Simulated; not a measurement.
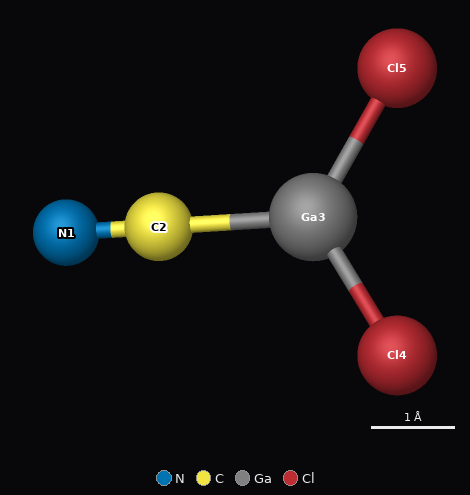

*The structure as given in the input (ball-and-stick view, seen at a tilt; atoms are numbered from 1 in the order of the input). Sticks mark near contacts.*

Bond lengths as drawn: Cl–Ga 2.11 Å, C–Ga 1.92 Å and C–N 1.15 Å.

CCl2GaN: geometry relaxation

CCl2GaN, computed with PBE/def2-SVP, RKS.

The geometry comes from this level: PBE0-D4/def2-TZVP. Figures and captions count atoms from 1; the log counts them from 0 in places.

### Input
```yaml
crystal:
  periodic: [false, false, false]
  atoms:
    - {symbol: N, position_ang: [0.909600, -1.318100, 1.914000]}
    - {symbol: C, position_ang: [0.493500, -0.715000, 1.025200]}
    - {symbol: Ga, position_ang: [-0.199400, 0.288700, -0.455700]}
    - {symbol: Cl, position_ang: [-1.735500, -0.526200, -1.643200]}
    - {symbol: Cl, position_ang: [0.581700, 2.197000, -0.881800]}
basis:
  gaussian: {orbitals: def2-SVP}
hamiltonian: {xc: pbe}
relax: {f_tol: 0.002}
output: {orbitals: {seedname: orbitals}}
```

Machine: 1 thread of Intel Xeon (Granite Rapids), 32 GiB of memory available, shared host.

Command:
```bash
dft run in.yaml --threads 1 --pin off --max-ram 3480MiB --events-out events.jsonl --progress --plain --runs-dir runs
```

### What the program printed
```
The last accepted step is kept in runs//last_step.txt (removed where the run ends without a failure and the disk answers)
Functional definition: PBE
  name "PBE"
  parameter kappa = 0.804
  parameter beta = 0.06672455060314922
  exchange = pbe_x(kappa = kappa, mu = beta*pi^2/3)
  correlation = pbe_c(beta = beta)
1075 factors; their error is unknown
mean field evaluation 1: about -79909.2190 eV, gradient 5.4e1 eV
mean field evaluation 2: about -79834.6655 eV, gradient 1.7e2 eV
mean field evaluation 4: about -79913.4485 eV, gradient 2.9e1 eV
mean field evaluation 8: about -79915.1203 eV, gradient 8.4e-2 eV
mean field evaluation 16: about -79915.0610 eV, gradient 6.6e-5 eV
mean field -79915.06097332 eV, -2936.8243223957 hartree, gradient 6.6e-5 eV, S^2 0.000000; 0 other end points of the search recorded, 0 dependent functions left out
the calculation of the forces begins
reference -79915.06100663 eV, -2936.8243236197 hartree; 39, 39 occupied and 57, 57 virtual orbitals, 1075 factors
relax step   1: F+E_penalty+E_count = -79915.06097332 eV  Δ(F+E_penalty+E_count) = +0.000e0 eV  max|allowed force component| = 2.092e0 eV/Å  Δτ_max = 0.0000 Å  (26 SCF iters, accepted)
these checks for a lower state are left out or cut short: starts, cluster_reference, orbital_swaps, neighbouring_geometries, increment
1075 factors; their error is unknown
mean field -79915.10555279 eV, -2936.8259606609 hartree, gradient 1.7e-5 eV, S^2 0.000000; 0 other end points of the search recorded, 0 dependent functions left out
the calculation of the forces begins
reference -79915.10558627 eV, -2936.8259618911 hartree; 39, 39 occupied and 57, 57 virtual orbitals, 1075 factors
relax step   2: F+E_penalty+E_count = -79915.10555279 eV  Δ(F+E_penalty+E_count) = -4.458e-2 eV  max|allowed force component| = 1.254e-1 eV/Å  Δτ_max = 0.0295 Å  (29 SCF iters, accepted)
these checks for a lower state are left out or cut short: starts, cluster_reference, orbital_swaps, neighbouring_geometries, increment
1075 factors; their error is unknown
mean field -79915.10582361 eV, -2936.8259706133 hartree, gradient 1.8e-5 eV, S^2 0.000000; 0 other end points of the search recorded, 0 dependent functions left out
the calculation of the forces begins
reference -79915.10585709 eV, -2936.8259718438 hartree; 39, 39 occupied and 57, 57 virtual orbitals, 1075 factors
relax step   3: F+E_penalty+E_count = -79915.10582361 eV  Δ(F+E_penalty+E_count) = -2.708e-4 eV  max|allowed force component| = 1.847e-2 eV/Å  Δτ_max = 0.0035 Å  (31 SCF iters, accepted)
these checks for a lower state are left out or cut short: starts, cluster_reference, orbital_swaps, neighbouring_geometries, increment
1075 factors; their error is unknown
mean field evaluation 32: about -79915.1058 eV, gradient 8.9e-2 eV
mean field -79915.10583280 eV, -2936.8259709513 hartree, gradient 2.5e-5 eV, S^2 0.000000; 0 other end points of the search recorded, 0 dependent functions left out
the calculation of the forces begins
reference -79915.10586629 eV, -2936.8259721819 hartree; 39, 39 occupied and 57, 57 virtual orbitals, 1075 factors
relax step   4: F+E_penalty+E_count = -79915.10583280 eV  Δ(F+E_penalty+E_count) = -9.199e-6 eV  max|allowed force component| = 1.231e-3 eV/Å  Δτ_max = 0.0011 Å  (19 SCF iters, accepted)
```

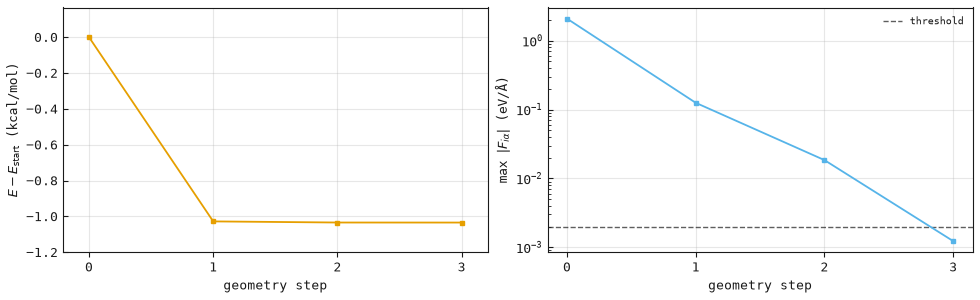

*Progress of the relaxation, step by step (the first geometry is step 0 here and step 1 in the log).*

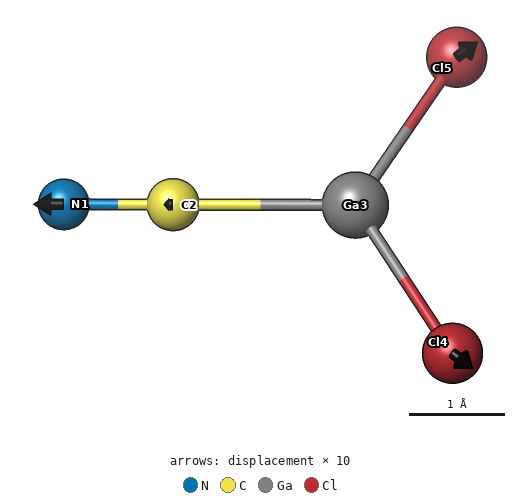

*The starting structure with the displacements as black arrows, magnified 10 times (ball-and-stick view, seen at a tilt). The two geometries are laid on each other by the best rigid fit.*

After 3 geometry steps the energy has fallen by 1.03 kcal/mol. Largest force component: 2.1 eV/Å at the start, 0.0012 eV/Å at the end. N1 moves most after the best rigid fit: 0.033 Å. Largest moves by element: N 0.033 Å, Cl 0.030 Å, C 0.011 Å, Ga 0.001 Å. Among the contacts that change: Ga3–Cl4 2.106 → 2.134 Å, N1–C2 1.152 → 1.174 Å, C2–Ga3 1.918 → 1.928 Å. (Atoms are counted from 1 in the order of the input.)

```
1075 factors; their error is unknown
mean field -79915.10583281 eV, -2936.8259709513 hartree, gradient 2.5e-5 eV, S^2 0.000000; 1 other end points of the search recorded, 0 dependent functions left out
the calculation of the forces begins
reference -79915.10586629 eV, -2936.8259721819 hartree; 39, 39 occupied and 57, 57 virtual orbitals, 1075 factors
Total energy: -79915.10586629 eV, -2936.8259721819 hartree
Atom 0 at     0.921452    -1.335208     1.939383 Å, force     0.000010     0.000142     0.000242 eV/Å
Atom 1 at     0.497312    -0.720590     1.033269 Å, force     0.000438    -0.000853     0.000572 eV/Å
Atom 2 at    -0.198898     0.287913    -0.454619 Å, force    -0.000634     0.000968    -0.001231 eV/Å
Atom 3 at    -1.755836    -0.528861    -1.664491 Å, force     0.000170    -0.000030     0.000228 eV/Å
Atom 4 at     0.585871     2.223146    -0.895042 Å, force     0.000016    -0.000227     0.000188 eV/Å
Dipole moment:    -0.134557     0.194972    -0.287474 e Å
```

### Trajectory as extended XYZ (Å, eV, eV/Å), 4 frames, from step=1 to step=4
```
5
Properties=species:S:1:pos:R:3:forces:R:3 step=1 energy=-79915.06097
N     0.9096   -1.3181    1.9140    0.9791  -1.4188   2.0917
C     0.4935   -0.7150    1.0252   -0.9155   1.3264  -1.9559
Ga   -0.1994    0.2887   -0.4557    0.1269  -0.1868   0.2736
Cl   -1.7355   -0.5262   -1.6432   -0.3754  -0.1903  -0.2964
Cl    0.5817    2.1970   -0.8818    0.1850   0.4695  -0.1130
5
Properties=species:S:1:pos:R:3:forces:R:3 step=2 energy=-79915.10555
N     0.9202   -1.3335    1.9368   -0.0383   0.0558  -0.0816
C     0.4957   -0.7183    1.0300    0.0590  -0.0857   0.1254
Ga   -0.1993    0.2886   -0.4556   -0.0009   0.0012  -0.0017
Cl   -1.7544   -0.5315   -1.6611   -0.0311  -0.0107  -0.0281
Cl    0.5877    2.2211   -0.8916    0.0115   0.0394  -0.0141
5
Properties=species:S:1:pos:R:3:forces:R:3 step=3 energy=-79915.10582
N     0.9211   -1.3348    1.9387   -0.0031   0.0047  -0.0064
C     0.4970   -0.7201    1.0326    0.0089  -0.0131   0.0185
Ga   -0.1989    0.2880   -0.4547   -0.0040   0.0058  -0.0084
Cl   -1.7558   -0.5297   -1.6638   -0.0014   0.0006  -0.0020
Cl    0.5865    2.2230   -0.8942   -0.0003   0.0019  -0.0016
5
Properties=species:S:1:pos:R:3:forces:R:3 step=4 energy=-79915.10583
N     0.9215   -1.3352    1.9394    0.0000   0.0001   0.0002
C     0.4973   -0.7206    1.0333    0.0004  -0.0009   0.0006
Ga   -0.1989    0.2879   -0.4546   -0.0006   0.0010  -0.0012
Cl   -1.7558   -0.5289   -1.6645    0.0002   0.0000   0.0002
Cl    0.5859    2.2231   -0.8950    0.0000  -0.0002   0.0002
```

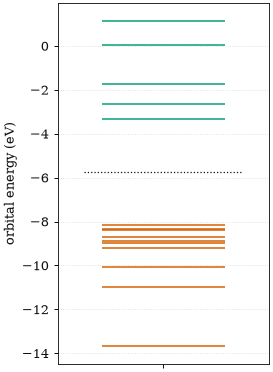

*Orbital energies near the frontier; the dotted line parts filled from empty levels, and levels within 0.02 eV of each other stand side by side.*

Highest filled −8.18 eV, lowest empty −3.32 eV, 4.86 eV apart.

### Results in brief

```json
{"quantity": "outcome", "value": "converged"}
{"quantity": "total energy", "value": "−2936.825972 hartree"}
{"quantity": "basis functions", "value": "96"}
{"quantity": "largest force", "value": "0.002 eV/Å"}
{"quantity": "SCF solution under orbital rotations", "value": "stable"}
{"quantity": "HOMO", "value": "−8.18 eV"}
{"quantity": "LUMO", "value": "−3.32 eV"}
{"quantity": "dipole moment", "value": "1.79 D"}
{"quantity": "wall time", "value": "7.2 s"}
{"quantity": "peak memory", "value": "0.15 GiB"}
```
